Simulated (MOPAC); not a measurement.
C2H8B2: frequency calculation (part 1 of 4)

System: C2H8B2.
Method: PM3, closed shell (MOPAC 23.2.5).

The geometry was optimised with PM3.

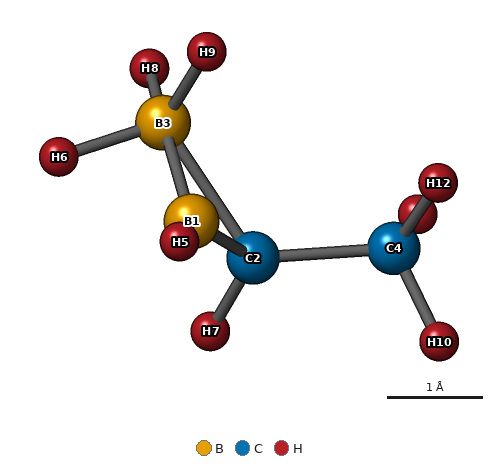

The input geometry (ball-and-stick view, seen at a tilt; atoms are numbered from 1 in the order of the input).

Input (run.mop)
```
PM3 FORCE THERMO SINGLET THREADS=1 AUX(PRECISION=6)
frequencies of C2H8B2
BC(B)C
B     -1.072346 +1     0.612449 +1    -0.058234 +1
C      0.398109 +1     0.419776 +1    -0.104135 +1
B     -0.525844 +1    -0.073194 +1     1.254070 +1
C      1.015193 +1    -0.604538 +1    -1.001296 +1
H     -2.004879 +1     0.923639 +1    -0.607931 +1
H     -1.109576 +1     0.922475 +1     1.643990 +1
H      1.077798 +1     1.261938 +1     0.106361 +1
H      0.074451 +1    -0.483803 +1     2.120339 +1
H     -1.336638 +1    -0.890180 +1     0.944545 +1
H      1.400497 +1    -0.140725 +1    -1.919470 +1
H      1.857740 +1    -1.103598 +1    -0.503886 +1
H      0.305361 +1    -1.387552 +1    -1.302668 +1
```

Machine: 1 thread of Intel Xeon @ 2.90GHz (Ice Lake), 64 GiB of memory available, shared host.

Run as:
```bash
mopac run.mop
```

The program's output
```
MOPAC v23.2.5
PM3 CALCULATION RESULTS

 *  PM3        - The PM3 Hamiltonian to be used
 *  SINGLET    - SPIN STATE DEFINED AS A SINGLET
 *  FORCE      - FORCE CALCULATION SPECIFIED
 *  THREADS=1  - MULTI-THREADING NOT USED
 *  AUX        - OUTPUT AUXILIARY INFORMATION
 *  THERMO     - THERMODYNAMIC QUANTITIES TO BE CALCULATED
PM3 FORCE THERMO SINGLET THREADS=1 AUX(PRECISION=6)
 frequencies of C2H8B2
 BC(B)C
   ATOM   CHEMICAL          X               Y               Z
  NUMBER   SYMBOL      (ANGSTROMS)     (ANGSTROMS)     (ANGSTROMS)

     1       B         -1.07234600  *   0.61244900  *  -0.05823400  *
     2       C          0.39810900  *   0.41977600  *  -0.10413500  *
     3       B         -0.52584400  *  -0.07319400  *   1.25407000  *
     4       C          1.01519300  *  -0.60453800  *  -1.00129600  *
     5       H         -2.00487900  *   0.92363900  *  -0.60793100  *
     6       H         -1.10957600  *   0.92247500  *   1.64399000  *
     7       H          1.07779800  *   1.26193800  *   0.10636100  *
     8       H          0.07445100  *  -0.48380300  *   2.12033900  *
     9       H         -1.33663800  *  -0.89018000  *   0.94454500  *
    10       H          1.40049700  *  -0.14072500  *  -1.91947000  *
    11       H          1.85774000  *  -1.10359800  *  -0.50388600  *
    12       H          0.30536100  *  -1.38755200  *  -1.30266800  *

          CARTESIAN COORDINATES

    NO.       ATOM           X           Y           Z

     1         B         -1.0723      0.6124     -0.0582
     2         C          0.3981      0.4198     -0.1041
     3         B         -0.5258     -0.0732      1.2541
     4         C          1.0152     -0.6045     -1.0013
     5         H         -2.0049      0.9236     -0.6079
     6         H         -1.1096      0.9225      1.6440
     7         H          1.0778      1.2619      0.1064
     8         H          0.0745     -0.4838      2.1203
     9         H         -1.3366     -0.8902      0.9445
    10         H          1.4005     -0.1407     -1.9195
    11         H          1.8577     -1.1036     -0.5039
    12         H          0.3054     -1.3876     -1.3027

           Empirical Formula: C2 H8 B2  =    12 atoms

      MOLECULAR POINT GROUP   :   C1

 SINGLET STATE CALCULATION

      RHF CALCULATION, NO. OF DOUBLY OCCUPIED LEVELS = 11

          HEAT OF FORMATION =      24.710034 KCALS/MOLE

          CARTESIAN COORDINATE DERIVATIVES

   NUMBER  ATOM         X            Y            Z

     1       B     -0.006488     0.001088    -0.006923
     2       C      0.001888     0.003900     0.000329
     3       B     -0.004150    -0.009311    -0.002109
     4       C     -0.008543    -0.006714    -0.005951
     5       H     -0.009866    -0.002223     0.002760
     6       H     -0.005003    -0.000389     0.005725
     7       H     -0.001501     0.001706     0.001806
     8       H      0.013005     0.000496    -0.010077
     9       H      0.011865     0.005149     0.005433
    10       H      0.025797     0.003017    -0.006068
    11       H     -0.002145     0.006200     0.012421
    12       H     -0.014859    -0.002919     0.002653

 DIPOLE           X         Y         Z       TOTAL
 POINT-CHG.    -0.143    -1.693     0.001     1.699
 HYBRID        -0.258     0.879    -0.089     0.920
 SUM           -0.401    -0.814    -0.088     0.912

          GRADIENT NORM =   0.04649

          MOLECULAR WEIGHT =   53.71

          ROTATIONAL CONSTANTS IN CM(-1)

          A =    0.52543656   B =    0.20306036   C =    0.17772632

           PRINCIPAL MOMENTS OF INERTIA IN UNITS OF 10**(-40)*GRAM-CM**2

          A =       53.2752   B =      137.8543   C =      157.5048

          ORIENTATION OF MOLECULE IN FORCE CALCULATION

    NO.       ATOM         X         Y         Z

     1          B      -1.1332   -0.2610   -0.3403
     2          C       0.3505   -0.2610   -0.3403
     3          B      -0.5432    1.2028   -0.3403
     4          C       1.1228   -0.6665    0.8738
     5          H      -2.0808   -0.8658   -0.2698
     6          H      -1.2630    1.1582   -1.3221
     7          H       0.9082   -0.4379   -1.2748
     8          H       0.0783    2.1453   -0.4095
     9          H      -1.2310    1.2825    0.6298
    10          H       1.4729   -1.7041    0.7876
    11          H       2.0073   -0.0288    1.0058
    12          H       0.5304   -0.5961    1.7967

    FIRST DERIVATIVES WILL BE USED IN THE CALCULATION OF SECOND DERIVATIVES

          ESTIMATED TIME TO COMPLETE CALCULATION =        0.28 SECONDS

    FOR POINT-GROUP C1   THERE ARE   1 UNIQUE SYMMETRY FUNCTIONS.

 STEP:   1 TIME =     0.00 SECS, INTEGRAL =      0.00 TIME LEFT: 172799.99
 STEP:   2 TIME =     0.00 SECS, INTEGRAL =      0.01 TIME LEFT: 172799.99
 STEP:   3 TIME =     0.00 SECS, INTEGRAL =      0.01 TIME LEFT: 172799.99
 STEP:   4 TIME =     0.00 SECS, INTEGRAL =      0.01 TIME LEFT: 172799.98
 STEP:   5 TIME =     0.00 SECS, INTEGRAL =      0.02 TIME LEFT: 172799.98
 STEP:   6 TIME =     0.00 SECS, INTEGRAL =      0.02 TIME LEFT: 172799.98
 STEP:   7 TIME =     0.00 SECS, INTEGRAL =      0.02 TIME LEFT: 172799.98
 STEP:   8 TIME =     0.00 SECS, INTEGRAL =      0.02 TIME LEFT: 172799.97
 STEP:   9 TIME =     0.00 SECS, INTEGRAL =      0.03 TIME LEFT: 172799.97
 STEP:  10 TIME =     0.00 SECS, INTEGRAL =      0.03 TIME LEFT: 172799.97
 STEP:  11 TIME =     0.00 SECS, INTEGRAL =      0.03 TIME LEFT: 172799.96
 STEP:  12 TIME =     0.00 SECS, INTEGRAL =      0.04 TIME LEFT: 172799.96
 STEP:  13 TIME =     0.00 SECS, INTEGRAL =      0.04 TIME LEFT: 172799.96
 STEP:  14 TIME =     0.00 SECS, INTEGRAL =      0.04 TIME LEFT: 172799.96
 STEP:  15 TIME =     0.00 SECS, INTEGRAL =      0.04 TIME LEFT: 172799.95
 STEP:  16 TIME =     0.00 SECS, INTEGRAL =      0.04 TIME LEFT: 172799.95
 STEP:  17 TIME =     0.00 SECS, INTEGRAL =      0.05 TIME LEFT: 172799.95
 STEP:  18 TIME =     0.00 SECS, INTEGRAL =      0.05 TIME LEFT: 172799.95
 STEP:  19 TIME =     0.00 SECS, INTEGRAL =      0.05 TIME LEFT: 172799.95
 STEP:  20 TIME =     0.00 SECS, INTEGRAL =      0.05 TIME LEFT: 172799.94
 STEP:  21 TIME =     0.00 SECS, INTEGRAL =      0.06 TIME LEFT: 172799.94
 STEP:  22 TIME =     0.00 SECS, INTEGRAL =      0.06 TIME LEFT: 172799.94
 STEP:  23 TIME =     0.00 SECS, INTEGRAL =      0.06 TIME LEFT: 172799.93
 STEP:  24 TIME =     0.00 SECS, INTEGRAL =      0.07 TIME LEFT: 172799.93
 STEP:  25 TIME =     0.00 SECS, INTEGRAL =      0.07 TIME LEFT: 172799.93
 STEP:  26 TIME =     0.00 SECS, INTEGRAL =      0.07 TIME LEFT: 172799.93
 STEP:  27 TIME =     0.00 SECS, INTEGRAL =      0.07 TIME LEFT: 172799.92
 STEP:  28 TIME =     0.00 SECS, INTEGRAL =      0.07 TIME LEFT: 172799.92
 STEP:  29 TIME =     0.00 SECS, INTEGRAL =      0.07 TIME LEFT: 172799.92
 STEP:  30 TIME =     0.00 SECS, INTEGRAL =      0.08 TIME LEFT: 172799.92
 STEP:  31 TIME =     0.00 SECS, INTEGRAL =      0.08 TIME LEFT: 172799.92
 STEP:  32 TIME =     0.00 SECS, INTEGRAL =      0.08 TIME LEFT: 172799.91
 STEP:  33 TIME =     0.00 SECS, INTEGRAL =      0.08 TIME LEFT: 172799.91
 STEP:  34 TIME =     0.00 SECS, INTEGRAL =      0.09 TIME LEFT: 172799.91
 STEP:  35 TIME =     0.00 SECS, INTEGRAL =      0.09 TIME LEFT: 172799.91
 STEP:  36 TIME =     0.00 SECS, INTEGRAL =      0.09 TIME LEFT: 172799.91

(To convert to Hartree/Bohr^2, multiply by (10^(-21) x N x a0^2)/(4.184 x 627.51) =  0.0642)

           FORCE MATRIX IN MILLIDYNES/ANGSTROM

                  B  1       C  2       B  3       C  4       H  5       H  6
 ------------------------------------------------------------------------------
     B    1   9.905902
     C    2   4.281592  12.682916
     B    3   2.953380   1.530946   8.817870
     C    4   0.455245   4.814367   0.401199  14.338956
     H    5   3.905753   0.385638   0.231366   0.027427   4.298723
     H    6   0.746827   0.445222   2.075748   0.084480   0.141102   2.962637
     H    7   0.371130   4.618927   0.388758   0.443158   0.027603   0.027216
     H    8   0.146458   0.410921   3.814139   0.017408   0.052640   0.181214
     H    9   0.472755   0.409569   2.513949   0.033565   0.114429   0.203733
     H   10   0.021213   0.432091   0.046660   4.710958   0.002127   0.013287
     H   11   0.041708   0.464486   0.025893   4.720309   0.005365   0.005944
     H   12   0.042532   0.466625   0.010596   4.701112   0.002528   0.003621

                  H  7       H  8       H  9       H 10       H 11       H 12
 ------------------------------------------------------------------------------
     H    7   5.097796
     H    8   0.015300   4.253652
     H    9   0.079448   0.222992   3.196100
     H   10   0.031020   0.004950   0.004553   5.437634
     H   11   0.021076   0.003318   0.002955   0.567667   5.444332
     H   12   0.043827   0.001871   0.004504   0.571472   0.578290   5.429005

          HEAT OF FORMATION =      24.710034 KCALS/MOLE

          ZERO POINT ENERGY      59.692 KCAL/MOL

           NORMAL COORDINATE ANALYSIS (Total motion = 1 Angstrom)

   Root No.       1         2         3         4         5         6         7         8

                 1 A       2 A       3 A       4 A       5 A       6 A       7 A       8 A

                 110.6     214.7     317.2     398.7     518.3     631.2     694.2     822.6

           1   -0.0018   -0.0286   -0.0195    0.0143   -0.0529   -0.0146    0.0061   -0.0011
           2   -0.0058    0.0113    0.0170   -0.0164   -0.0021   -0.0394   -0.0404   -0.0166
           3   -0.0184   -0.0113   -0.0215   -0.0536   -0.0506    0.0023    0.0335   -0.0060
           4    0.0012   -0.0212   -0.0206   -0.0166   -0.0155   -0.0161   -0.0068    0.0148
           5    0.0041   -0.0322    0.0058   -0.0426    0.0458    0.0313    0.0418    0.0058
           6    0.0024   -0.0007    0.0649    0.0066    0.0294    0.0016    0.0143   -0.0091
           7   -0.0054    0.0305   -0.0282   -0.0309    0.0651    0.0355   -0.0058   -0.0097
           8   -0.0062   -0.0173    0.0168    0.0129   -0.0354   -0.0303   -0.0133   -0.0325
           9    0.0150    0.0131   -0.0271    0.0369    0.0200    0.0221   -0.0372   -0.0011
          10    0.0063    0.0144    0.0545    0.0117    0.0076   -0.0157   -0.0032    0.0107
          11    0.0087    0.0339   -0.0320    0.0113    0.0059    0.0164    0.0044   -0.0021
          12   -0.0001   -0.0020    0.0030    0.0063    0.0030   -0.0188   -0.0003    0.0054
          13    0.0015   -0.0503   -0.0285   -0.0255   -0.0234   -0.0237   -0.0257   -0.1910
          14   -0.0170    0.0327    0.0246    0.0503   -0.0449   -0.0100   -0.0097    0.2841
          15   -0.0703   -0.1194   -0.0730   -0.0215   -0.0292    0.0999   -0.1739    0.0532
          16    0.0155    0.0672    0.0729   -0.0492   -0.1199    0.1556    0.0041    0.0921
          17    0.0220    0.0804   -0.0311    0.0798   -0.1388   -0.0532    0.1995    0.0523
          18    0.0024   -0.0001   -0.1013    0.0661    0.0768   -0.0739    0.0432   -0.0471
          19    0.0014   -0.0515   -0.0356    0.0109   -0.0135    0.0126   -0.0375    0.0333
          20   -0.0017   -0.1002    0.0199    0.0433    0.0077    0.1219   -0.0281    0.0084
          21    0.0030   -0.0066    0.0483    0.0055    0.0341   -0.0011    0.0069    0.0016
          22   -0.0200    0.0432   -0.0176    0.1162   -0.0700    0.1099    0.0771   -0.2099
          23    0.0071   -0.0177    0.0115   -0.0876    0.0359   -0.0678   -0.0577    0.1040
          24    0.0700    0.1370   -0.0022   -0.0951   -0.1991    0.0856   -0.0100    0.0214
          25   -0.0343   -0.0252   -0.1242    0.1135    0.1318   -0.0599    0.1153    0.0842
          26   -0.0636   -0.1170    0.0624    0.2230   -0.0595    0.1472    0.0176    0.0455
          27    0.0083    0.0080   -0.1028    0.0562    0.0815   -0.0918    0.0427    0.0441
          28   -0.1878    0.0933    0.0586    0.0402    0.0033   -0.0246   -0.0507    0.0050
          29   -0.0650    0.0596   -0.0253    0.0185    0.0079    0.0155   -0.0062   -0.0054
          30    0.1002    0.0120   -0.0711    0.0426   -0.0398   -0.0363   -0.0836    0.0224
          31    0.1305   -0.0330    0.0606   -0.0031    0.0148   -0.0112    0.0255    0.0127
          32   -0.1357    0.1037   -0.0326    0.0440   -0.0010    0.0122   -0.0458   -0.0110
          33   -0.1347   -0.0190   -0.0329   -0.0451   -0.0075   -0.0269    0.0378    0.0344
          34    0.0807    0.0163    0.1209    0.0328    0.0401   -0.0043    0.0077   -0.0146
          35    0.2291    0.0032   -0.0804    0.0394   -0.0206    0.0143   -0.0441    0.0046
          36    0.0305    0.0012    0.0470    0.0169    0.0246   -0.0115    0.0103   -0.0106

   Root No.       9        10        11        12        13        14        15        16

                 9 A      10 A      11 A      12 A      13 A      14 A      15 A      16 A

                 852.5     881.4     898.0     930.0     966.2    1003.9    1029.7    1053.1

           1   -0.0516    0.0026   -0.0048    0.0003   -0.0169   -0.0200    0.0013    0.0116
           2    0.0756   -0.0274    0.0100    0.0096   -0.0061   -0.0213    0.0049    0.0129
           3   -0.0002   -0.0196   -0.0332    0.0197    0.0117   -0.0103    0.0001   -0.0017
           4    0.0307   -0.0088   -0.0051   -0.0106   -0.0009   -0.0125   -0.0034    0.0248
           5    0.0022    0.0032    0.0077   -0.0137   -0.0002    0.0150   -0.0152    0.0495
           6   -0.0174    0.0030    0.0044    0.0007   -0.0028    0.0022   -0.0107   -0.0014
           7   -0.0379    0.0070   -0.0065    0.0098    0.0120    0.0076    0.0341   -0.0126
           8   -0.0750    0.0265   -0.0113   -0.0069    0.0074    0.0183   -0.0286   -0.0309
           9   -0.0145   -0.0310   -0.0182   -0.0187   -0.0219   -0.0077    0.0041    0.0034
          10    0.0283   -0.0007   -0.0000   -0.0232    0.0181    0.0241    0.0040   -0.0171
          11    0.0035    0.0006    0.0014   -0.0144   -0.0123   -0.0274    0.0097   -0.0341
          12    0.0139    0.0127    0.0094    0.0012   -0.0015    0.0016    0.0089    0.0004
          13    0.0068   -0.0769    0.1027    0.0390   -0.0192    0.0133    0.0192   -0.0180
          14   -0.0070    0.1090   -0.1289   -0.0567   -0.0180   -0.0609   -0.0173    0.0631
          15    0.0453    0.1428    0.1720   -0.0480   -0.1127    0.1025    0.0178   -0.0041
          16   -0.0305   -0.1421    0.0215    0.0326   -0.1207    0.0594   -0.1412   -0.0699
          17    0.0555   -0.0060    0.0710    0.0564   -0.1120    0.1609    0.1936    0.0010
          18   -0.0167    0.0771   -0.0160   -0.0120    0.0465    0.0054    0.1609    0.0378
          19    0.1292    0.0672   -0.0395    0.1392   -0.0204   -0.0564    0.0260   -0.0416
          20    0.1451    0.0579   -0.1355    0.1690    0.0639    0.0759    0.0128   -0.1399
          21    0.0184    0.0383    0.0108    0.0569   -0.0267   -0.0348    0.0007   -0.0061
          22    0.1195    0.1097   -0.0682   -0.0772   -0.0172    0.0034   -0.1143    0.0469
          23   -0.1735   -0.0325    0.0471    0.0520    0.0406    0.0188    0.0646   -0.0672
          24    0.0171    0.1161    0.1729    0.0109    0.1695   -0.0683   -0.0315    0.0098
          25    0.0218   -0.0147    0.1252    0.0690    0.0537   -0.0132   -0.1929   -0.0617
          26   -0.0301   -0.1326    0.0905   -0.0062    0.1288   -0.0789    0.1174    0.0386
          27    0.0352   -0.0057    0.0520    0.0312   -0.0131   -0.0044   -0.1788   -0.0424
          28   -0.0115   -0.0024   -0.0078    0.0590    0.0358    0.0763   -0.0287    0.0981
          29   -0.0110    0.0035    0.0014    0.0130   -0.0136   -0.0214    0.0019   -0.0020
          30    0.0149   -0.0411   -0.0367    0.0188    0.1036    0.1731   -0.0477    0.1110
          31    0.0523    0.0099    0.0116   -0.0588   -0.0006   -0.0166    0.0274   -0.0776
          32   -0.0491   -0.0053   -0.0123    0.0737    0.0033    0.0231   -0.0292    0.0853
          33    0.1067   -0.0239   -0.0030   -0.1606    0.0487    0.0361    0.0347   -0.1465
          34   -0.0291    0.0595    0.0366    0.0917   -0.0636   -0.0703    0.0185    0.0438
          35   -0.0034   -0.0297   -0.0286    0.0045    0.0417    0.0616   -0.0248    0.0308
          36   -0.0212    0.0518    0.0340    0.0704   -0.0551   -0.0617    0.0202    0.0333

   Root No.      17        18        19        20        21        22        23        24

                17 A      18 A      19 A      20 A      21 A      22 A      23 A      24 A

                1139.9    1141.9    1353.7    1395.4    1403.9    1441.4    2274.0    2379.9

           1    0.0596   -0.0092   -0.0500   -0.0125    0.0026   -0.0499   -0.0003   -0.0003
           2    0.0297   -0.0071   -0.0146   -0.0040    0.0011   -0.0142    0.0179   -0.0090
           3   -0.0115    0.0029   -0.0011   -0.0003    0.0003   -0.0033   -0.0108   -0.0068
           4   -0.0111   -0.0062    0.0642    0.0215   -0.0047    0.0912   -0.0066    0.0028
           5   -0.0150    0.0022   -0.0138   -0.0066    0.0006   -0.0273    0.0029   -0.0017
           6    0.0725    0.0430    0.0128    0.0120   -0.0026    0.0504   -0.0042   -0.0018
           7    0.0026   -0.0032   -0.0024   -0.0005   -0.0002   -0.0030   -0.0358    0.0336
           8   -0.0421    0.0105    0.0211    0.0052   -0.0009    0.0202   -0.0008   -0.0044
           9   -0.0185    0.0028   -0.0019   -0.0013   -0.0002   -0.0050   -0.0411   -0.0546
          10   -0.0128    0.0073    0.0153   -0.0429   -0.0007   -0.0477    0.0008   -0.0002
          11    0.0078    0.0013   -0.0098    0.0001   -0.0416    0.0235    0.0001   -0.0001
          12   -0.0370   -0.0636    0.0312    0.0101   -0.0096   -0.0737    0.0012    0.0002
          13    0.0462   -0.0057   -0.0427   -0.0114    0.0026   -0.0458    0.0043    0.0041
          14    0.0639   -0.0121   -0.0331   -0.0074    0.0014   -0.0289    0.0008    0.0048
          15    0.0461    0.0172    0.0100    0.0051   -0.0009    0.0197    0.0025    0.0037
          16   -0.0571   -0.0142    0.0054    0.0001   -0.0006   -0.0003    0.4355    0.0432
          17    0.0152    0.0340    0.0358    0.0126   -0.0029    0.0467   -0.1901   -0.0080
          18    0.0245    0.0254    0.0172    0.0076   -0.0015    0.0302    0.6618    0.0431
          19   -0.1564    0.3290   -0.0303   -0.0148    0.0058   -0.0538    0.0015    0.0068
          20    0.1291   -0.1960    0.0101    0.0059   -0.0087    0.0261    0.0004   -0.0024
          21   -0.0457    0.2867   -0.0510   -0.0121    0.0053   -0.0506   -0.0002   -0.0108
          22   -0.0286    0.0045    0.0051    0.0002   -0.0003    0.0025   -0.0116    0.0085
          23   -0.0214    0.0065    0.0176    0.0052   -0.0011    0.0185   -0.0094   -0.0046
          24    0.0350    0.0005   -0.0007    0.0003    0.0006    0.0027   -0.0080   -0.0163
          25    0.0172   -0.0163    0.0007    0.0007   -0.0003    0.0035    0.0272   -0.4515
          26   -0.0612    0.0180    0.0198    0.0027   -0.0014    0.0143   -0.0215    0.1750
          27    0.0170   -0.0090   -0.0107   -0.0024    0.0005   -0.0104   -0.0654    0.6578
          28   -0.0472   -0.0115   -0.1180    0.3346    0.0141   -0.0114   -0.0005   -0.0002
          29    0.0011   -0.0119   -0.0203    0.1315    0.0079    0.0041    0.0000    0.0002
          30   -0.0356    0.0254   -0.1914   -0.1346   -0.1971    0.1466   -0.0002   -0.0006
          31   -0.0411   -0.0177   -0.0738    0.1628   -0.1386   -0.0271    0.0010   -0.0003
          32    0.0398    0.0188    0.1320   -0.2362    0.1253   -0.0244   -0.0005    0.0003
          33   -0.0374    0.0063   -0.1829   -0.0598    0.2672    0.1237    0.0012   -0.0007
          34   -0.1150   -0.1481   -0.1323   -0.0778    0.1566    0.1822   -0.0002    0.0007
          35    0.0526    0.0646    0.0501    0.1502    0.3653   -0.0762   -0.0002   -0.0006
          36   -0.1059   -0.1686   -0.0834   -0.0518    0.0696    0.1049    0.0000    0.0012

   Root No.      25        26        27        28        29        30

                25 A      26 A      27 A      28 A      29 A      30 A

                2775.7    2795.6    3015.7    3070.1    3074.1    3171.2
```

Cost: the MOPAC run behind this (12 atoms in its input) took 0.14 s (wall time) on one thread of Intel Xeon Platinum 8375C (Ice Lake). The machine was shared, so the time is rough.
